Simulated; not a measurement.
# Y2RhC3: a trial structure relaxed

Aim: relax Y2RhC3 from this start, ZrCo3B2 type (P6/mmm, No. 191), and see where it ends.

Method: DFT PBE, scalar-relativistic, plane waves, PAW.

## 1. The structure to begin with

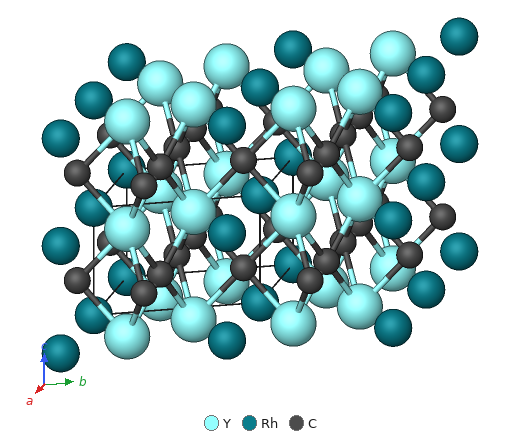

The starting structure, seen slightly off an axis (yttrium light teal, rhodium blue, carbon dark grey). 2×2×2 cells are drawn. Atoms on the faces are drawn again on the opposite ones.

Structure file:

```
CELL_PARAMETERS angstrom
5.44599 0.00000 0.00000
-2.72300 4.71637 0.00000
0.00000 0.00000 3.40780
ATOMIC_POSITIONS crystal
Y 0.33333 0.66667 0.00000
Y 0.66667 0.33333 0.00000
Rh 0.00000 0.00000 0.00000
C 0.50000 0.00000 0.50000
C 0.50000 0.50000 0.50000
C 0.00000 0.50000 0.50000
```

## 2. Quick check of gap, pressure and forces

Input file input.yaml:

```yaml
crystal:
  lattice:
    - [5.4459908244, 0.0, 0.0]
    - [-2.7229954122, 4.7163664027, 0.0]
    - [0.0, 0.0, 3.4078043078]
  atoms:
    - { symbol: "Y", position: [0.3333333333, 0.6666666667, 0.0] }
    - { symbol: "Y", position: [0.6666666667, 0.3333333333, 0.0] }
    - { symbol: Rh, position: [0.0, 0.0, 0.0] }
    - { symbol: C, position: [0.5, 0.0, 0.5] }
    - { symbol: C, position: [0.5, 0.5, 0.5] }
    - { symbol: C, position: [0.0, 0.5, 0.5] }
basis:
  ecutwfc: 420
kpoints:
  mp_grid: { grid: [6, 6, 6] }
hamiltonian:
  xc: pbe
scf:
  occupations: { method: gaussian, width: 0.1 }
  lower_state_search: "off"
output:
  forces: true
  stress: true
  eigenvalues: true
```

On the command line:

```bash
$ dft run input.yaml --threads 1 --pin off --max-ram 2560MiB --backend cpu --events-out ev --progress --plain --runs-dir out
```

What it wrote, shortened:

```text
Warning: RAYON_NUM_THREADS=1 ignored (pool sized by the plan → 1); use --threads N
[...]
Pseudopotentials: kind: paw
Pseudopotential: Y, paw, valence charge 11, recommended cutoff 420 eV (normal), Y.paw
Pseudopotential: Rh, paw, valence charge 17, recommended cutoff 420 eV (normal), Rh.paw
Pseudopotential: C, paw, valence charge 4, recommended cutoff 420 eV (normal), C.paw
Functional definition: PBE
[...]
Crystal: 6 atoms, lattice volume = 87.530 Å³
Basis set: ecut = 420 eV, 1721 PW (Γ), exchange–correlation on 80×80×48 points (8 copies of the dense FFT grid, shifted against one another)
Bands: 32, of which v1, the nominal top of the filled ones, is band 26 counted from 1 (25 counted from 0)
Symmetry: 24 space group operations
Space group: P6/mmm (ITA 191), of the structure as read, at distance tolerance 4.4e-5 Å
k-points: 28 of 216
[...]
SCF iter   1: F=—  HF=-14843.891152 eV  |F-HF|=—  |Δ(HF+E_count)|=         —  Δρ=1.58e-2  dr2=3.06e-1  ethr=1.77e-3  ⟨swp⟩=5.5  Hψ=3360  notcnv=0
[...]
SCF iter   7: F=-14843.871993 eV  HF=-14843.871993 eV  |F-HF|=3.36e-8  |Δ(HF+E_count)|=   9.76e-8  Δρ=7.20e-6  dr2=6.01e-8  ethr=1.96e-10  ⟨swp⟩=8.0  Hψ=3469  notcnv=0
[...]
SCF converged after 7 iterations
Free energy (F): -14843.871993 eV
[...]
E sigma→0 (E₀):  -14843.847054 eV
Entropy (-TS):   -0.049877 eV (-8.313 meV/atom)
Fermi energy:    11.407164 eV
[...]
--- Forces (eV/Å), atoms counted from 1 ---
  atom   1  Y      0.00000000    -0.00000000     0.00000000
  atom   2  Y     -0.00000000     0.00000000    -0.00000000
  atom   3  Rh    -0.00000000     0.00000000     0.00000000
  atom   4  C     -0.00000000     0.00000000     0.00000000
  atom   5  C      0.00000000     0.00000000     0.00000000
  atom   6  C      0.00000000    -0.00000000     0.00000000
[...]
--- Stress (GPa, compression-positive) ---
       12.646762      -0.000000      -0.000000
       -0.000000      12.646762       0.000000
       -0.000000       0.000000      26.530657
  P = ⅓ Tr σ = 17.2747 GPa (172.747 kbar)
--- Band table (eV; the first three rows and the last of 28) ---
[...]
```

Run time: 4.4 s. Hardware: 1 thread of Arm Neoverse V1, shared host; peak memory 0.37 GiB.

Read-out: pressure 17.3 GPa, largest force 0.00 eV/Å, gap on this mesh none (metal). Stress or forces are large, so a loose relaxation on a coarse mesh comes first.

## 3. Rough relaxation on the coarse mesh

input.yaml: that of step 2 with these lines changed.

```diff
@@ -25 +25,6 @@
   eigenvalues: true
+relax:
+  adjacent_minimum: "off"
+  f_tol: 0.04
+  max_steps: 70
+  cell: { stress_tol: 0.4 }
```

On the command line:

```bash
$ dft run input.yaml --threads 1 --pin off --max-ram 2560MiB --backend cpu --events-out ev --progress --plain --runs-dir out
```

What it wrote:

```text
Warning: RAYON_NUM_THREADS=1 ignored (pool sized by the plan → 1); use --threads N
Engine: dft, aarch64-unknown-linux-gnu
[... 5 set-up lines as earlier in the session ...]
  parameter kappa = 0.804
  parameter beta = 0.06672455060314922
  exchange = pbe_x(kappa = kappa, mu = beta*pi^2/3)
  correlation = pbe_c(beta = beta)
Crystal: 6 atoms, lattice volume = 87.530 Å³
Basis set: ecut = 420 eV, 1721 PW (Γ), exchange–correlation on 80×80×48 points (8 copies of the dense FFT grid, shifted against one another)
Bands: 32, of which v1, the nominal top of the filled ones, is band 26 counted from 1 (25 counted from 0)
[... 2 set-up lines as earlier in the session ...]
k-points: 28 of 216
Non-local potential: Y, projectors of the file, l = 0: 3, l = 1: 2, l = 2: 2, l = 3: 1
Non-local potential: Rh, projectors of the file, l = 0: 3, l = 1: 2, l = 2: 2, l = 3: 1
Non-local potential: C, projectors of the file, l = 0: 2, l = 1: 2, l = 2: 1
PAW form: soft (Blöchl's): semilocal exchange-correlation on the pseudo side does not see the compensation charge
PAW one-centre angular grid: Y, 590 points (default); XC on 64 Gauss nodes
PAW one-centre angular grid: Rh, 590 points (default); XC on 64 Gauss nodes
PAW one-centre angular grid: C, 110 points (default); XC on 64 Gauss nodes
Initial density: superposition of atomic densities (neutral atoms: chi_scale 0, normalization atom), corrected by the library's trained network
Initial wavefunctions: pseudopotential atomic-orbital guess
Functional: x = pbe(κ = 0.804, μ = 0.2195149727645171), c = pbe(β = 0.06672455060314922)
SCF iter   1: F=—  HF=-14843.891152 eV  |F-HF|=—  |Δ(HF+E_count)|=         —  Δρ=1.58e-2  dr2=3.06e-1  ethr=1.77e-3  ⟨swp⟩=5.5  Hψ=3360  notcnv=0
preconditioner: auto → Kerker (q_TF=auto, 2.493 Å⁻¹)  [metal: Δε(μ)=0.030 eV  Ē_g=10.616 eV  σ=0.100 eV  W_gap=0.17  n_scr=26 (ndim 8)  ℏωp=24.8 eV  f_vac=0.000  D(μ)=10.08/eV (n_scr^D=148)]
SCF iter   2: F=—  HF=-14843.877198 eV  |F-HF|=—  |Δ(HF+E_count)|=   1.40e-2  Δρ=7.85e-3  dr2=9.47e-2  ethr=5.99e-4  ⟨swp⟩=1.0  Hψ=1120  notcnv=0
SCF iter   3: F=—  HF=-14843.871944 eV  |F-HF|=—  |Δ(HF+E_count)|=   5.25e-3  Δρ=1.03e-3  dr2=1.09e-3  ethr=1.86e-4  ⟨swp⟩=1.0  Hψ=857  notcnv=0
SCF iter   4: F=—  HF=-14843.871970 eV  |F-HF|=—  |Δ(HF+E_count)|=   2.58e-5  Δρ=3.18e-4  dr2=1.13e-4  ethr=2.14e-6  ⟨swp⟩=1.1  Hψ=956  notcnv=0
SCF iter   5: F=—  HF=-14843.871975 eV  |F-HF|=—  |Δ(HF+E_count)|=   5.40e-6  Δρ=8.71e-5  dr2=6.01e-6  ethr=2.21e-7  ⟨swp⟩=1.0  Hψ=858  notcnv=0
SCF iter   6: F=—  HF=-14843.871993 eV  |F-HF|=—  |Δ(HF+E_count)|=   1.78e-5  Δρ=2.48e-5  dr2=5.70e-7  ethr=1.18e-8  ⟨swp⟩=2.1  Hψ=1080  notcnv=0
SCF iter   7: F=-14843.871993 eV  HF=-14843.871993 eV  |F-HF|=3.34e-8  |Δ(HF+E_count)|=   9.76e-8  Δρ=7.20e-6  dr2=5.98e-8  ethr=1.96e-10  ⟨swp⟩=8.0  Hψ=3462  notcnv=0
SCF 1 converged in 7 iterations: F = -14843.871993 eV  dr2 = 5.98e-8
relax step   1: F+E_penalty+E_count = -14843.87199297 eV  Δ(F+E_penalty+E_count) = +0.000e0 eV  max|allowed force component| = 2.236e-17 eV/Å  Δτ_max = 0.0000 Å  P = +17.275 GPa  Ω = 87.530 Å³  (7 SCF iters, dr2 threshold 1.00e-7 eV, accepted)
Crystal: 6 atoms, lattice volume = 96.143 Å³
Basis set: ecut = 420 eV, 1859 PW (Γ), exchange–correlation on 80×80×48 points (8 copies of the dense FFT grid, shifted against one another)
Initial density: handed on by an earlier stage of this run
Initial wavefunctions: those handed on with the density
SCF iter   1: F=—  HF=-14845.082124 eV  |F-HF|=—  |Δ(HF+E_count)|=         —  Δρ=5.65e-2  dr2=8.08e0  ethr=3.10e-3  ⟨swp⟩=7.0  Hψ=3353  notcnv=0
preconditioner: auto → Kerker (q_TF=auto, 2.455 Å⁻¹)  [metal: Δε(μ)=0.017 eV  Ē_g=10.509 eV  σ=0.100 eV  W_gap=0.09  n_scr=26 (ndim 8)  ℏωp=23.6 eV  f_vac=0.000  D(μ)=7.12/eV (n_scr^D=70)]
SCF iter   2: F=—  HF=-14844.569146 eV  |F-HF|=—  |Δ(HF+E_count)|=   5.13e-1  Δρ=1.64e-2  dr2=9.29e-1  ethr=3.10e-3  ⟨swp⟩=1.8  Hψ=1186  notcnv=0  defer=13
SCF iter   3: F=—  HF=-14844.495094 eV  |F-HF|=—  |Δ(HF+E_count)|=   7.41e-2  Δρ=6.60e-3  dr2=3.05e-2  ethr=1.82e-3  ⟨swp⟩=1.0  Hψ=853  notcnv=0  defer=35
SCF iter   4: F=—  HF=-14844.489148 eV  |F-HF|=—  |Δ(HF+E_count)|=   5.95e-3  Δρ=4.94e-3  dr2=3.07e-2  ethr=5.98e-5  ⟨swp⟩=2.2  Hψ=1746  notcnv=0  defer=38
SCF iter   5: F=—  HF=-14844.486852 eV  |F-HF|=—  |Δ(HF+E_count)|=   2.30e-3  Δρ=8.19e-4  dr2=1.43e-3  ethr=5.98e-5  ⟨swp⟩=1.0  Hψ=877  notcnv=0  defer=38
SCF iter   6: F=—  HF=-14844.486693 eV  |F-HF|=—  |Δ(HF+E_count)|=   1.59e-4  Δρ=6.83e-4  dr2=4.36e-4  ethr=2.81e-6  ⟨swp⟩=2.4  Hψ=1207  notcnv=0  defer=37
SCF iter   7: F=—  HF=-14844.486702 eV  |F-HF|=—  |Δ(HF+E_count)|=   9.03e-6  Δρ=8.95e-5  dr2=9.81e-6  ethr=8.55e-7  ⟨swp⟩=1.0  Hψ=861  notcnv=0  defer=37
SCF iter   8: F=—  HF=-14844.486703 eV  |F-HF|=—  |Δ(HF+E_count)|=   6.14e-7  Δρ=6.23e-5  dr2=1.61e-6  ethr=1.92e-8  ⟨swp⟩=2.3  Hψ=1221  notcnv=0  defer=37
SCF iter   9: F=-14844.486702 eV  HF=-14844.486702 eV  |F-HF|=3.42e-8  |Δ(HF+E_count)|=   8.61e-8  Δρ=6.81e-6  dr2=5.78e-8  ethr=1.18e-9  ⟨swp⟩=8.8  Hψ=3362  notcnv=0
SCF 2 converged in 9 iterations: F = -14844.486702 eV  dr2 = 5.78e-8
relax step   2: F+E_penalty+E_count = -14844.48670239 eV  Δ(F+E_penalty+E_count) = -6.147e-1 eV  max|allowed force component| = 2.197e-17 eV/Å  Δτ_max = 0.0000 Å  P = +3.690 GPa  Ω = 96.143 Å³  energy of the carried Pulay correction = -9.070e-3 eV  (9 SCF iters, dr2 threshold 6.00e-7 eV, accepted)
Crystal: 6 atoms, lattice volume = 97.973 Å³
Basis set: ecut = 420 eV, 1945 PW (Γ), exchange–correlation on 80×80×48 points (8 copies of the dense FFT grid, shifted against one another)
iter 1 solved again at ethr=1.40e-3 eV; its pass at ethr=3.10e-3 eV (dr2=7.15e-1 eV) is discarded
SCF iter   1: F=—  HF=-14844.588344 eV  |F-HF|=—  |Δ(HF+E_count)|=         —  Δρ=1.67e-2  dr2=7.19e-1  ethr=1.40e-3  ⟨swp⟩=1.0  Hψ=4719  notcnv=0
preconditioner: auto → Kerker (q_TF=auto, 2.447 Å⁻¹)  [metal: Δε(μ)=0.009 eV  Ē_g=10.469 eV  σ=0.100 eV  W_gap=0.05  n_scr=26 (ndim 8)  ℏωp=23.4 eV  f_vac=0.000  D(μ)=9.94/eV (n_scr^D=136)]
SCF iter   2: F=—  HF=-14844.554289 eV  |F-HF|=—  |Δ(HF+E_count)|=   3.41e-2  Δρ=7.90e-3  dr2=1.83e-1  ethr=1.40e-3  ⟨swp⟩=1.0  Hψ=896  notcnv=0
SCF iter   3: F=—  HF=-14844.540057 eV  |F-HF|=—  |Δ(HF+E_count)|=   1.42e-2  Δρ=1.28e-3  dr2=4.59e-3  ethr=3.59e-4  ⟨swp⟩=1.0  Hψ=896  notcnv=0
SCF iter   4: F=—  HF=-14844.539620 eV  |F-HF|=—  |Δ(HF+E_count)|=   4.37e-4  Δρ=3.98e-4  dr2=1.72e-4  ethr=9.00e-6  ⟨swp⟩=1.0  Hψ=961  notcnv=0
SCF iter   5: F=—  HF=-14844.539606 eV  |F-HF|=—  |Δ(HF+E_count)|=   1.37e-5  Δρ=9.85e-5  dr2=6.78e-6  ethr=3.37e-7  ⟨swp⟩=2.2  Hψ=1324  notcnv=0
SCF iter   6: F=—  HF=-14844.539607 eV  |F-HF|=—  |Δ(HF+E_count)|=   6.29e-7  Δρ=3.60e-5  dr2=1.08e-6  ethr=1.18e-9  ⟨swp⟩=6.3  Hψ=3743  notcnv=0
SCF iter   7: F=-14844.539607 eV  HF=-14844.539607 eV  |F-HF|=2.04e-9  |Δ(HF+E_count)|=   6.37e-8  Δρ=7.87e-6  dr2=8.30e-8  ethr=1.18e-9  ⟨swp⟩=4.2  Hψ=2809  notcnv=0
SCF 3 converged in 7 iterations: F = -14844.539607 eV  dr2 = 8.30e-8
relax step   3: F+E_penalty+E_count = -14844.53960669 eV  Δ(F+E_penalty+E_count) = -5.290e-2 eV  max|allowed force component| = 1.735e-17 eV/Å  Δτ_max = 0.0000 Å  P = +0.552 GPa  Ω = 97.973 Å³  energy of the carried Pulay correction = -1.116e-2 eV  (7 SCF iters, dr2 threshold 6.00e-7 eV, accepted)
[... 13 lines left out ...]
relax step   4: F+E_penalty+E_count = -14844.54037347 eV  Δ(F+E_penalty+E_count) = -7.668e-4 eV  max|allowed force component| = 5.011e-18 eV/Å  Δτ_max = 0.0000 Å  P = +0.024 GPa  Ω = 98.330 Å³  energy of the carried Pulay correction = -1.154e-2 eV  (6 SCF iters, dr2 threshold 6.00e-7 eV, accepted)
[... 11 lines left out ...]
relax step   5: F+E_penalty+E_count = -14844.56312864 eV  Δ(F+E_penalty+E_count) = -2.276e-2 eV  max|allowed force component| = 5.204e-18 eV/Å  Δτ_max = 0.0000 Å  P = +0.305 GPa  Ω = 98.330 Å³  stress off target by 5.27e-1 GPa  SCF on the basis re-selected at this cell (its energy is not comparable with the rows above)  (6 SCF iters)
[... 12 lines left out ...]
relax step   6: F+E_penalty+E_count = -14844.56324298 eV  Δ(F+E_penalty+E_count) = -1.143e-4 eV  max|allowed force component| = 2.968e-17 eV/Å  Δτ_max = 0.0000 Å  P = +0.012 GPa  Ω = 98.554 Å³  energy of the carried Pulay correction = -2.362e-4 eV  (6 SCF iters, dr2 threshold 6.00e-7 eV, accepted)
iter 1 solved again at ethr=4.27e-7 eV; its pass at ethr=3.10e-3 eV (dr2=2.18e-4 eV) is discarded
SCF iter   1: F=—  HF=-14844.563478 eV  |F-HF|=—  |Δ(HF+E_count)|=         —  Δρ=5.41e-5  dr2=8.08e-8  ethr=4.27e-7  ⟨swp⟩=3.0  Hψ=5412  notcnv=0
eigensolver tolerance schedule: the retry pair's looser diagonalisation over-reported the residual by 2697.31 of it (diagonalisation noise at 0.59 of the residual, at the tolerance the schedule requests for it); recorded, not acted on — ethr = c·dr2/N_el stays at c = 1.0e-1
preconditioner: auto → Kerker (q_TF=auto, 2.445 Å⁻¹)  [metal: Δε(μ)=0.026 eV  Ē_g=10.465 eV  σ=0.100 eV  W_gap=0.14  n_scr=26 (ndim 8)  ℏωp=23.4 eV  f_vac=0.000  D(μ)=9.11/eV (n_scr^D=112)]
SCF iter   2: F=—  HF=-14844.563471 eV  |F-HF|=—  |Δ(HF+E_count)|=   6.61e-6  Δρ=2.74e-5  dr2=2.62e-8  ethr=1.58e-10  ⟨swp⟩=2.1  Hψ=1605  notcnv=0
iter 3 did not close the SCF: its close was put off for the readings that it lacked (scf_convergence_deferred on its scf_iter line)
SCF iter   3: F=-14844.563476 eV  HF=-14844.563476 eV  |F-HF|=5.53e-8  |Δ(HF+E_count)|=   4.57e-6  Δρ=3.40e-6  dr2=2.32e-9  ethr=5.15e-11  ⟨swp⟩=2.0  Hψ=1016  notcnv=0
iter 4 did not close the SCF: its close was put off for the readings that it lacked (scf_convergence_deferred on its scf_iter line)
SCF iter   4: F=-14844.563476 eV  HF=-14844.563476 eV  |F-HF|=2.91e-11  |Δ(HF+E_count)|=   5.62e-8  Δρ=5.85e-7  dr2=5.29e-10  ethr=4.54e-12  ⟨swp⟩=1.0  Hψ=897  notcnv=0
iter 5 did not close the SCF: its close was put off for the readings that it lacked (scf_convergence_deferred on its scf_iter line)
SCF iter   5: F=-14844.563476 eV  HF=-14844.563476 eV  |F-HF|=1.82e-12  |Δ(HF+E_count)|=  2.42e-10  Δρ=1.98e-7  dr2=6.21e-11  ethr=1.04e-12  ⟨swp⟩=1.2  Hψ=901  notcnv=0
SCF iter   6: F=-14844.563476 eV  HF=-14844.563476 eV  |F-HF|=0.00e0  |Δ(HF+E_count)|=  1.27e-11  Δρ=1.00e-7  dr2=5.84e-12  ethr=1.00e-12  ⟨swp⟩=2.0  Hψ=2068  notcnv=0
SCF 7 converged in 6 iterations: F = -14844.563476 eV  dr2 = 5.84e-12
relax step   7: F+E_penalty+E_count = -14844.56347609 eV  Δ(F+E_penalty+E_count) = -2.331e-4 eV  max|allowed force component| = 3.238e-17 eV/Å  Δτ_max = 0.0000 Å  P = +0.012 GPa  Ω = 98.554 Å³  stress off target by 2.45e-2 GPa  SCF on the basis re-selected at this cell (its energy is not comparable with the rows above)  (6 SCF iters)
basis re-selected at this cell: Δ(F+E_penalty+E_count) = -2.331e-4 eV, ΔP = +0.000 GPa vs the last step (what re-selecting the basis moved, of the pressure what is left beyond the Pulay correction that the steps carried, after the strain that the cell walked since its last selection, with what the two solves' SCF thresholds leave and, on support functions, any second-order correction that the steps lacked; it is no measure of the basis error at this ecutwfc). This SCF's stress stands 2.45e-2 GPa from its target on what of the cell is left free (relax.cell.stress_tol is 4.00e-1 GPa) and its largest allowed force component is 3.24e-17 eV/Å (relax.f_tol is 4.00e-2 eV/Å): within both
SCF converged after 6 iterations
Free energy (F): -14844.563476 eV
Harris-Foulkes:  -14844.563476 eV  (|F-HF|=0.00e0)
Internal energy: -14844.517929 eV  (E = F + TS)
E sigma→0 (E₀):  -14844.540703 eV
Entropy (-TS):   -0.045547 eV (-7.591 meV/atom)
Fermi energy:    9.836225 eV
--- Per-component energies (eV) ---
  E_band       = -405.892190
  E_kinetic    = 1432.039177
  E_local      = -3695.090693  (includes V_loc(G=0)·N_el)
  E_nonlocal   = 544.562853
  E_hartree    = 1278.522865
  E_xc         = -706.691770
  E_vxc        = -846.969291  (∫ρ·V_xc dr)
  E_paw        = -9534.582536  (= ΣΔE_a)
  E_vpaw       = -397.480978  (= ΣTr[D̂ρ^β])
  E_aug_tail   = 0.000938  (compensation charges beyond the density's cutoff)
  E_ewald      = -4163.278763
  E_smearing   = -0.045547  (= −TS)
  E_closure    = 0.000000  (closes the sum)
  Σ components = -14844.563476   (vs F -14844.563476, Δ=0.00e0)
--- Forces (eV/Å), atoms counted from 1 ---
  atom   1  Y      0.00000000     0.00000000     0.00000000
  atom   2  Y      0.00000000    -0.00000000    -0.00000000
  atom   3  Rh     0.00000000     0.00000000    -0.00000000
  atom   4  C      0.00000000     0.00000000    -0.00000000
  atom   5  C      0.00000000     0.00000000     0.00000000
  atom   6  C      0.00000000     0.00000000    -0.00000000
  max |Σ_I F_I| component: 3.47e-18 eV/Å
--- Stress (GPa, compression-positive) ---
        0.006400      -0.000000       0.000000
       -0.000000       0.006400       0.000000
        0.000000       0.000000       0.024533
  P = ⅓ Tr σ = 0.0124 GPa (0.124 kbar)
--- Band table (eV; the first three rows and the last of 28) ---
  k-point 0: bands = ["-67.1638", "-35.1189", "-35.1189", "-35.0438", "-30.5132", "-30.3755", "-11.0417", "-11.0417", "-10.5532", "-10.3851", "-10.3851", "-10.3181", "-0.5089", "2.5432", "2.5432", "5.8326", "7.8255", "7.8255", "8.4536", "8.4536", "8.4704", "9.0706", "9.0706", "9.1080", "9.3737", "9.3737", "10.2938", "12.0024", "12.0024", "12.3676", "14.5156", "14.5156"]
  k-point 1: bands = ["-67.1637", "-35.1187", "-35.1187", "-35.0461", "-30.5074", "-30.3703", "-11.0210", "-11.0210", "-10.6876", "-10.4154", "-10.3732", "-10.3732", "-0.1124", "2.3017", "2.3017", "6.3445", "7.6203", "7.6203", "8.0194", "8.5177", "8.5177", "9.2467", "9.2467", "9.2919", "9.5961", "9.5961", "10.5383", "11.5425", "11.5425", "12.4339", "14.8905", "14.8905"]
  k-point 2: bands = ["-67.1635", "-35.1184", "-35.1184", "-35.0506", "-30.4959", "-30.3597", "-10.9791", "-10.9791", "-10.9400", "-10.6032", "-10.3493", "-10.3493", "0.7778", "1.8683", "1.8683", "6.9293", "7.2579", "7.2579", "7.5279", "8.5904", "8.5904", "9.5998", "9.5998", "9.6809", "9.9003", "9.9003", "11.3432", "11.3432", "11.5376", "12.5723", "13.5390", "13.5390"]
  k-point 27: bands = ["-67.1635", "-35.1184", "-35.1184", "-35.0528", "-30.4224", "-30.4224", "-11.0333", "-10.8798", "-10.8798", "-10.6517", "-10.6517", "-10.2561", "1.4573", "1.4573", "1.4903", "7.6274", "7.6274", "8.4094", "8.4094", "8.7702", "8.7938", "9.2096", "9.2641", "9.2641", "9.3917", "9.3917", "10.0034", "11.1931", "11.5268", "11.5268", "14.0689", "14.0689"]
--- Relaxed structure (5 steps of the walk, 5 accepted, 2 SCFs on fresh bases) ---
  F+E_penalty+E_count = -14844.56347609 eV   max|allowed force component| = 3.238e-17 eV/Å   (the final SCF, on the basis selected at the relaxed cell)
  cell:  # Å, volume = 98.5538 Å³
    - [5.5554816192370735, -3.149704161522791e-33, -1.028857092618911e-17]
    - [-2.7777408096185368, 4.811188212516814, 5.144285463094556e-18]
    - [-6.438027065031505e-18, 2.9563698570288754e-34, 3.6872224899957704]
  atoms:
    - { symbol: Y, position: [0.33333333333333326, 0.6666666666666666, 6.067188438747838e-34] }
    - { symbol: Y, position: [0.6666666666666667, 0.33333333333333326, -5.7777898331617076e-34] }
    - { symbol: Rh, position: [1.1217320894444358e-34, -2.9421076681162143e-36, -3.7092061506874214e-68] }
    - { symbol: C, position: [0.49999999999999994, 2.8109534708628014e-35, 0.5] }
    - { symbol: C, position: [0.49999999999999994, 0.49999999999999994, 0.5] }
    - { symbol: C, position: [5.79430147220578e-19, 0.49999999999999994, 0.5] }
```

Run time: 35 s. Hardware: 1 thread of Arm Neoverse V1, shared host; peak memory 0.4 GiB.

The steps of the relaxation:

```csv
step,energy from step 1 (eV/cell),largest force component (eV/Å),pressure (GPa),volume (Å³)
1,0.0000,0.0000,17.27,87.53
2,-0.6147,0.0000,3.69,96.14
3,-0.6676,0.0000,0.55,97.97
4,-0.6684,0.0000,0.02,98.33
5,-0.6911,0.0000,0.31,98.33
6,-0.6912,0.0000,0.01,98.55
7,-0.6915,0.0000,0.01,98.55
```

Step 1 is the start. Steps 5, 7 each repeat the geometry before them on a plane-wave basis chosen anew, so the energy can jump there without any move.

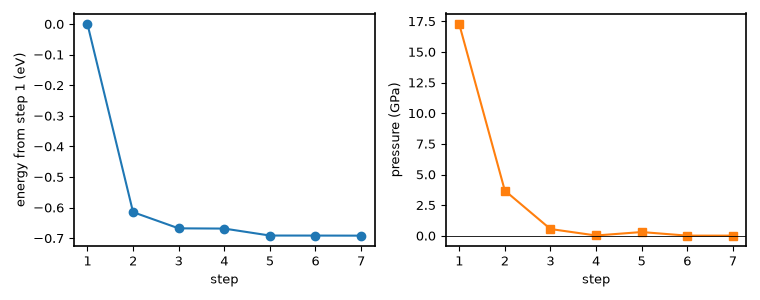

Energy and pressure along the relaxation.

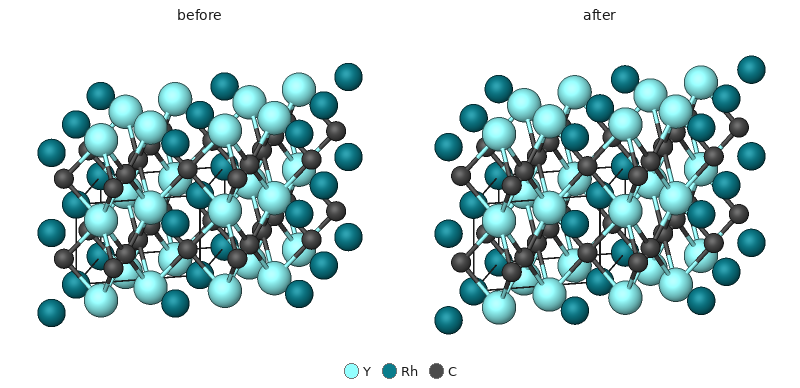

The structure before (left) and after (right) the relaxation, drawn at the same scale.

|  | before | after | change |
| --- | --- | --- | --- |
| a (Å) | 5.446 | 5.555 | +2.0 % |
| b (Å) | 5.446 | 5.555 | +2.0 % |
| c (Å) | 3.408 | 3.687 | +8.2 % |
| volume (Å³/atom) | 14.59 | 16.43 | +12.6 % |
| shortest distance (Å) | 2.318 | 2.444 | +5.4 % |
| space group (0.01 Å) | P6/mmm | P6/mmm | same |

The run keeps the 24 symmetry operations of the start, so it could not have lowered the symmetry.

[end of part 1 of 2]
